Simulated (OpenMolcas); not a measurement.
## Multiconfigurational calculation for W⁴⁺ complex

W⁴⁺ with 6 ligands (CN; octahedron, 2.13 Å), neutralised by 6 outer point charges of +0.33 e, whose field is part of the energies. Computed at this level: state-averaged CASSCF, active space 2 electrons in the shell 5d, basis ANO-RCC-VDZP on the metal and ANO-RCC-VDZP on the ligands, DKH2 scalar Hamiltonian, spin-orbit coupling by RASSI with atomic mean-field integrals (OpenMolcas).

### Input file
```
&GATEWAY
Coord
13

W 0.0 0.0 0.0
C 2.130000 0.000000 0.000000
N 3.290000 0.000000 0.000000
C 0.000000 2.130000 0.000000
N 0.000000 3.290000 0.000000
C -2.130000 0.000000 0.000000
N -3.290000 0.000000 0.000000
C 0.000000 -2.130000 0.000000
N 0.000000 -3.290000 0.000000
C 0.000000 0.000000 2.130000
N 0.000000 0.000000 3.290000
C 0.000000 0.000000 -2.130000
N 0.000000 0.000000 -3.290000
Basis=W.ANO-RCC-VDZP,C.ANO-RCC-VDZP,N.ANO-RCC-VDZP
Group=XYZ
NoMove
AngMom=0.0 0.0 0.0
AMFI
RICD
XField
3 Angstrom 0
5.890000 0.000000 0.000000 0.333333
0.000000 5.890000 0.000000 0.333333
0.000000 0.000000 5.890000 0.333333
&SEWARD
&RASSCF
FileOrb=start.orb
Symmetry=1
Spin=3
nActEl=2 0 0
Inactive=36 40
Ras2=5 0
CIRoot=10 10 1
SDav=10
CIMx=300
Iter=150 100
PrWF=0.3
OrbListing=Nothing
MaxOrb=0
LevShft=1.0
>>> COPY $Project.JobIph JOB001
&RASSCF
FileOrb=start.orb
Symmetry=1
Spin=1
nActEl=2 0 0
Inactive=36 40
Ras2=5 0
CIRoot=15 15 1
SDav=15
CIMx=300
Iter=150 100
PrWF=0.3
OrbListing=Nothing
MaxOrb=0
LevShft=1.0
>>> COPY $Project.JobIph JOB002
&RASSI
NrOfJobIphs=2 10 15
1 2 3 4 5 6 7 8 9 10
1 2 3 4 5 6 7 8 9 10 11 12 13 14 15
IphNames
JOB001
JOB002
EJob
SpinOrbit
DIPRint=1.0
SOCoupling=1000.0
Subsets=2
Property=9
'ANGMOM' 1 'ANGMOM' 2 'ANGMOM' 3 'MLTPL  1' 1 'MLTPL  1' 2 'MLTPL  1' 3
'AMFI' 1 'AMFI' 2 'AMFI' 3
SOProperty=3
'ANGMOM' 1 'ANGMOM' 2 'ANGMOM' 3
```

The file start.orb holds starting orbitals from an earlier step. A driver script formed the levels outside the program, from RASSI's spin-orbit matrix and the active-space energies, averaged over the components of each term or state.

Hardware: 1 thread of Arm Neoverse V2, 24 GiB of memory available, shared host.

Run as:
```bash
OMP_NUM_THREADS=1 MOLCAS_MEM=2457 MOLCAS_PROJECT=a pymolcas a.inp > a.log  # once for each step of the input, in one work folder
```

### Log (extracts)
```
--- SEWARD ---
Basis set label: W.ANO-RCC...7S6P4D2F1G.

      Electronic valence basis set:
      ------------------
      Associated Effective Charge  74.000000 au
      Associated Actual Charge     74.000000 au
      Nuclear Model: Point charge

      Shell  nPrim  nBasis  Cartesian Spherical Contaminant
         s      24       7        X
         p      21       6        X
         d      15       4                 X
         f      11       2                 X
         g       4       1                 X
                  Relativistic Douglas-Kroll-Hess integrals:
                    - DKH order of Hamiltonian: 2
                    - DKH order of Properties : 0
                  Atomic mean-field integrals
--- RASSCF ---
Wave function specifications:
      -----------------------------

      Number of closed shell electrons         152
      Number of electrons in active shells       2
      Max number of holes in RAS1 space          0
      Max nr of electrons in RAS3 space          0
      Number of inactive orbitals               76
      Number of active orbitals                  5
      Number of secondary orbitals             155
      Spin quantum number                      1.0
      State symmetry                             1
Orbital specifications:
      -----------------------

      Symmetry species                           1   2
                                                ag  au
      Frozen orbitals                            0   0
      Inactive orbitals                         36  40
      Active orbitals                            5   0
      RAS1 orbitals                              0   0
      RAS2 orbitals                              5   0
      RAS3 orbitals                              0   0
      Secondary orbitals                        79  76
      Deleted orbitals                           0   0
      Number of basis functions                120 116
      Number of CSFs                            10
      Number of root(s) required                10
      Iter CI   SX   CI       RASSCF       Energy    max ROT     max BLB   max BLB  Level Ln srch  Step   QN
          iter iter root      energy       change     param      element    value   shift minimum  type update
 Nr of preliminary CI iterations:   1
      Total energies have been shifted. Add               -16000.00 au
        1   1   12    0  -681.38655335    0.00E+00   1.21E-01*  36  41 1  3.19E-01*  0.95   0.00    SX    NO
        2   1   12    0  -681.84819776   -4.62E-01* -9.57E-02   35  39 1 -2.25E-01*  0.74   0.00    SX    NO
        3   1   12    0  -681.99296658   -1.45E-01*  5.21E-02   36  41 1  1.24E-01*  0.74   0.00    SX    NO
        4   1   12    0  -682.03417920   -4.12E-02* -2.50E-02   36  41 1  6.14E-02*  0.76   0.00    SX    NO
        5   1   12    0  -682.04827818   -1.41E-02* -3.62E-02   36  41 1  3.86E-02*  0.76   1.92    QN   YES
        6   1   11    0  -682.05731078   -9.03E-03* -1.21E-02   13  44 2 -9.32E-03*  0.76   1.13    QN   YES
        7   1   10    0  -682.05792161   -6.11E-04* -5.16E-03   31  38 1  3.54E-03*  0.76   1.29    QN   YES
        8   1    9    0  -682.05805850   -1.37E-04* -2.97E-03   35  39 1  2.51E-03*  0.76   1.59    LS   YES
        9   1    9    0  -682.05808002   -2.15E-05* -1.47E-03   35  39 1  1.93E-03*  0.76   1.01    QN   YES
       10   1    9    0  -682.05810952   -2.95E-05* -1.26E-03   31  38 1  1.03E-03*  0.76   1.86    LS   YES
       11   1    8    0  -682.05811760   -8.08E-06* -6.22E-04   19  53 2  7.23E-04*  0.76   1.01    QN   YES
       12   1    8    0  -682.05812121   -3.61E-06* -5.02E-04   25  51 1 -3.23E-04*  0.76   1.81    LS   YES
       13   1    8    0  -682.05812209   -8.82E-07*  9.08E-05   25  51 1 -2.07E-04*  0.76   0.99    QN   YES
       14   1    7    0  -682.05812245   -3.59E-07* -1.17E-04   25  51 1 -1.18E-04*  0.76   1.34    QN   YES
       15   1    7    0  -682.05812254   -9.04E-08* -4.64E-05   33  50 2 -2.72E-05   0.76   1.28    QN   YES
       16   1    6    0  -682.05812255   -1.07E-08* -8.28E-06   33  50 2 -9.68E-06   0.76   1.40    QN   YES
       17   1    5    0  -682.05812255   -1.62E-09  -3.28E-06   25  51 1  4.63E-06   0.76   1.26    QN   YES
      Convergence after 17 iterations
       18   1    5    0  -682.05812255    3.64E-11  -3.28E-06   25  51 1  2.12E-06   0.76   1.26    QN   YES
      Natural orbitals and occupation numbers for root  1
      sym 1:   0.002371   0.997629   0.002371   0.997629  -0.000000
      Natural orbitals and occupation numbers for root  2
      sym 1:   0.002371   0.997629  -0.000000   0.997629   0.002371
      Natural orbitals and occupation numbers for root  3
      sym 1:   0.997569   0.997569   0.002431   0.002431  -0.000000
::    RASSCF root number  1 Total energy: -16682.26103940
::    RASSCF root number  2 Total energy: -16682.26103940
::    RASSCF root number  3 Total energy: -16682.26103940
::    RASSCF root number  4 Total energy: -16682.01922506
::    RASSCF root number  5 Total energy: -16682.01922506
::    RASSCF root number  6 Total energy: -16682.01922506
::    RASSCF root number  7 Total energy: -16681.98880135
::    RASSCF root number  8 Total energy: -16681.98880135
::    RASSCF root number  9 Total energy: -16681.98880135
::    RASSCF root number 10 Total energy: -16681.77402809
--- RASSCF ---
Wave function specifications:
      -----------------------------

      Number of closed shell electrons         152
      Number of electrons in active shells       2
      Max number of holes in RAS1 space          0
      Max nr of electrons in RAS3 space          0
      Number of inactive orbitals               76
      Number of active orbitals                  5
      Number of secondary orbitals             155
      Spin quantum number                      0.0
      State symmetry                             1
Orbital specifications:
      -----------------------

      Symmetry species                           1   2
                                                ag  au
      Frozen orbitals                            0   0
      Inactive orbitals                         36  40
      Active orbitals                            5   0
      RAS1 orbitals                              0   0
      RAS2 orbitals                              5   0
      RAS3 orbitals                              0   0
      Secondary orbitals                        79  76
      Deleted orbitals                           0   0
      Number of basis functions                120 116
      Number of CSFs                            15
      Number of root(s) required                15
      Iter CI   SX   CI       RASSCF       Energy    max ROT     max BLB   max BLB  Level Ln srch  Step   QN
          iter iter root      energy       change     param      element    value   shift minimum  type update
 Nr of preliminary CI iterations:   1
      Total energies have been shifted. Add               -16000.00 au
        1   1   10    0  -682.02138361    0.00E+00  -8.02E-03   27  41 1 -4.04E-03*  0.77   0.00    SX    NO
        2   1   10    0  -682.02186574   -4.82E-04*  4.43E-03   27  41 1 -3.80E-03*  0.77   0.00    SX    NO
        3   1    9    0  -682.02206238   -1.97E-04* -2.91E-03   27  41 1 -2.41E-03*  0.77   0.00    SX    NO
        4   1    9    0  -682.02214890   -8.65E-05*  1.80E-03   27  41 1 -1.71E-03*  0.77   0.00    SX    NO
        5   1    9    0  -682.02218796   -3.91E-05*  2.65E-03   27  41 1 -1.03E-03*  0.77   2.50    LS   YES
        6   1    9    0  -682.02221584   -2.79E-05* -1.39E-03   25  44 2 -1.98E-03*  0.77   1.29    QN   YES
        7   1    9    0  -682.02222013   -4.29E-06*  2.57E-04   25  44 2  1.50E-03*  0.77   0.70    QN   YES
        8   1    8    0  -682.02222172   -1.59E-06* -1.05E-04   32  40 1 -1.36E-04*  0.77   1.11    QN   YES
        9   1    7    0  -682.02222192   -1.98E-07* -1.57E-04   32  40 1 -9.34E-05   0.77   2.50    LS   YES
       10   1    7    0  -682.02222203   -1.08E-07* -6.31E-05   25  44 2 -2.39E-04*  0.77   0.92    QN   YES
       11   1    6    0  -682.02222208   -5.49E-08* -2.35E-05   19  42 2 -5.08E-05   0.77   1.31    QN   YES
       12   1    6    0  -682.02222209   -5.44E-09  -3.52E-05   25  44 2  1.04E-05   0.77   2.50    LS   YES
      Convergence after 12 iterations
       13   1    6    0  -682.02222208    7.32E-09  -3.52E-05   25  44 2  1.01E-04*  0.77   2.50    LS   YES
      Natural orbitals and occupation numbers for root  1
      sym 1:   0.051624   0.754435   0.000008   1.193932   0.000000
      Natural orbitals and occupation numbers for root  2
      sym 1:   0.702686   0.073314   0.000006   1.223994   0.000000
      Natural orbitals and occupation numbers for root  3
      sym 1:   1.056354   0.938543   0.000000   0.004972   0.000131
::    RASSCF root number  1 Total energy: -16682.22556627
::    RASSCF root number  2 Total energy: -16682.22556627
::    RASSCF root number  3 Total energy: -16682.22556627
::    RASSCF root number  4 Total energy: -16682.22372184
::    RASSCF root number  5 Total energy: -16682.22372184
::    RASSCF root number  6 Total energy: -16682.17474227
::    RASSCF root number  7 Total energy: -16681.98589998
::    RASSCF root number  8 Total energy: -16681.98589998
::    RASSCF root number  9 Total energy: -16681.98589998
::    RASSCF root number 10 Total energy: -16681.97362935
::    RASSCF root number 11 Total energy: -16681.97362935
::    RASSCF root number 12 Total energy: -16681.97362935
::    RASSCF root number 13 Total energy: -16681.73274105
::    RASSCF root number 14 Total energy: -16681.73274105
::    RASSCF root number 15 Total energy: -16681.69037639
--- RASSI ---
SPIN-FREE ENERGIES:
  (Shifted by EMIN (a.u.) =     -16682.2610394009)

 SF State       Relative EMIN(au)   Rel lowest level(eV)    D:o, cm**(-1)

     1             0.0000000000        0.0000000000              0.0000
     2             0.0000000000        0.0000000000              0.0000
     3             0.0000000000        0.0000000000              0.0000
    11             0.0354731303        0.9652730497           7785.4522
    12             0.0354731303        0.9652730497           7785.4522
    13             0.0354731308        0.9652730633           7785.4523
    14             0.0373175628        1.0154626144           8190.2583
    15             0.0373175628        1.0154626144           8190.2583
    16             0.0862971342        2.3482646518          18940.0317
     4             0.2418143387        6.5801033710          53072.1129
     5             0.2418143387        6.5801033710          53072.1129
     6             0.2418143387        6.5801033710          53072.1129
     7             0.2722380519        7.4079747801          59749.3461
     8             0.2722380519        7.4079747801          59749.3461
     9             0.2722380519        7.4079747801          59749.3461
    17             0.2751394195        7.4869250164          60386.1227
    18             0.2751394195        7.4869250164          60386.1227
    19             0.2751394195        7.4869250164          60386.1227
    20             0.2874100480        7.8208258272          63079.2143
    21             0.2874100486        7.8208258432          63079.2145
    22             0.2874100486        7.8208258432          63079.2145
    10             0.4870113122       13.2522529227         106886.6282
    23             0.5282983498       14.3757304503         115948.0856
    24             0.5282983498       14.3757304503         115948.0856
    25             0.5706630121       15.5285316372         125246.0542
     Dipole printing threshold changed to   1.00000000E+00
Eigenvalues of complex Hamiltonian:
   -----------------------------------
  (Shifted by EMIN (a.u.) =     -16682.2610394009)

 SO State       Relative EMIN(au)   Rel lowest level(eV)    D:o, cm**(-1)

     1            -0.0083657729        0.0000000001              0.0000
     2            -0.0083657729        0.0000000000              0.0000
     3            -0.0080162654        0.0095105830             76.7080
     4            -0.0080162654        0.0095105840             76.7080
     5            -0.0080162654        0.0095105833             76.7080
     6             0.0048458868        0.3595075743           2899.6241
     7             0.0048458868        0.3595075743           2899.6241
     8             0.0048458868        0.3595075744           2899.6241
     9             0.0083028017        0.4535750215           3658.3293
    10             0.0355852639        1.1959686370           9646.1376
    11             0.0355852639        1.1959686366           9646.1376
    12             0.0355852643        1.1959686497           9646.1377
    13             0.0377623846        1.2552111092          10123.9604
    14             0.0377623846        1.2552111092          10123.9604
    15             0.0875565632        2.6101797371          21052.5194
    16             0.2367677750        6.6704236535          53800.5951
    17             0.2388812212        6.7279334539          54264.4429
    18             0.2388812212        6.7279334536          54264.4429
    19             0.2388812212        6.7279334537          54264.4429
    20             0.2433442024        6.8493773608          55243.9540
    21             0.2433442024        6.8493773601          55243.9540
    22             0.2433442025        6.8493773610          55243.9540
    23             0.2433796173        6.8503410481          55251.7267
    24             0.2433796173        6.8503410487          55251.7267
    25             0.2663399748        7.4751242035          60290.9427
    26             0.2687791781        7.5414983075          60826.2860
    27             0.2687791781        7.5414983065          60826.2859
    28             0.2687791780        7.5414983056          60826.2859
    29             0.2690535776        7.5489650974          60886.5097
    30             0.2690535776        7.5489650982          60886.5097
    31             0.2690535776        7.5489650986          60886.5097
    32             0.2772212709        7.7712193563          62679.1112
    33             0.2772212710        7.7712193571          62679.1112
    34             0.2827821415        7.9225383531          63899.5812
    35             0.2827821416        7.9225383546          63899.5812
    36             0.2827821416        7.9225383552          63899.5812
    37             0.2892653355        8.0989550497          65322.4778
    38             0.2892653361        8.0989550651          65322.4779
    39             0.2892653361        8.0989550648          65322.4779
    40             0.4886181497       13.5236214743         109075.3632
    41             0.4886181497       13.5236214743         109075.3632
Weights of the five most important spin-orbit-free states for each spin-orbit state.

 SO State  Total energy (au)           Spin-free states, spin, and weights
 -------------------------------------------------------------------------------------------------------
    1        -0.008366       3 1.0  0.6212    2 1.0  0.2686    1 1.0  0.0736   14 0.0  0.0304    4 1.0  0.0028
    2        -0.008366       1 1.0  0.5687    2 1.0  0.3737   15 0.0  0.0304    3 1.0  0.0211    6 1.0  0.0030
    3        -0.008016       3 1.0  0.4096    1 1.0  0.3237    2 1.0  0.2328   12 0.0  0.0286   18 0.0  0.0015
    4        -0.008016       2 1.0  0.4750    1 1.0  0.2700    3 1.0  0.2212   13 0.0  0.0245   11 0.0  0.0041
    5        -0.008016       1 1.0  0.3724    3 1.0  0.3354    2 1.0  0.2583   11 0.0  0.0248   13 0.0  0.0041
    6         0.004846       2 1.0  0.4832    1 1.0  0.2749    3 1.0  0.2391    5 1.0  0.0008    6 1.0  0.0005
    7         0.004846       2 1.0  0.4770    3 1.0  0.2612    1 1.0  0.2589    5 1.0  0.0009    4 1.0  0.0005
    8         0.004846       3 1.0  0.4968    1 1.0  0.4634    2 1.0  0.0370    4 1.0  0.0008    6 1.0  0.0008
    9         0.008303       3 1.0  0.3223    1 1.0  0.3223    2 1.0  0.3223   16 0.0  0.0306    7 1.0  0.0009
   10         0.035585      12 0.0  0.8621   11 0.0  0.1034    3 1.0  0.0132    2 1.0  0.0116    1 1.0  0.0048
   11         0.035585      11 0.0  0.8620   12 0.0  0.1036    3 1.0  0.0146    1 1.0  0.0118    2 1.0  0.0032
   12         0.035585      13 0.0  0.9653    2 1.0  0.0148    1 1.0  0.0130    3 1.0  0.0018    5 1.0  0.0015
```

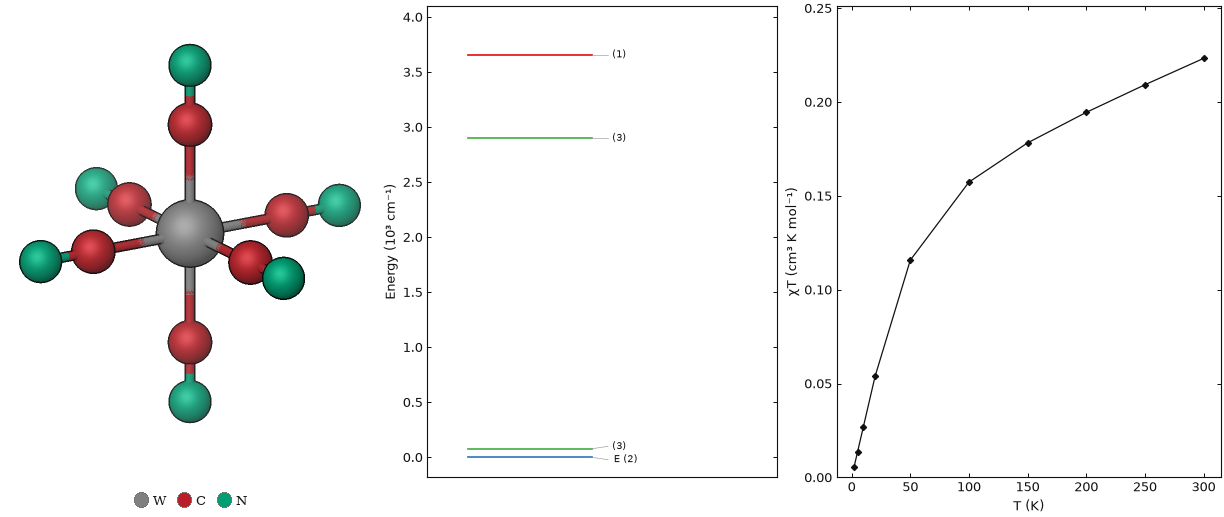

*W⁴⁺ (5d²) with 6 ligands, CN⁻ (bound by C), at 2.13 Å (arrangement: octahedron, Oh), neutralised by outer point charges of +0.33 e, and its levels and susceptibility. Labels give the representation in O, Td, D4 or D3 as the site allows (double group for half-integer spin) where it could be assigned and, in brackets, the degeneracy; spin-free states, where drawn, share the zero of the spin-orbit levels. Powder susceptibility by Van Vleck's formula.*

The ground level is E, doubly degenerate, 97 % from states of spin multiplicity 3. Its principal g values are all close to zero. The next level lies at 77 cm⁻¹. χT is 0.00540 cm³ K mol⁻¹ at 2 K and 0.223 at 300 K, an effective moment of 1.34 μB. The active orbitals hold 68 to 79 % metal character (Löwdin), and the Mulliken charge of the metal is +0.84.

### Results in brief

| quantity | value |
| --- | --- |
| outcome | converged |
| energy of the lowest spin-free term | −16682.26104 hartree |
| energy of the lowest spin-orbit level | −16682.26941 hartree |
| largest spread among components of a term | 0.0 cm⁻¹ |
| wall time | 78 s |
| peak memory | 0.6 GiB |

### Notes

Without dynamic correlation the splittings between terms come out too large, often by 20 to 50 %. Caveats: covalent bonds, ligand orbitals missing from the active space; distances are set from ionic radii, not optimised.
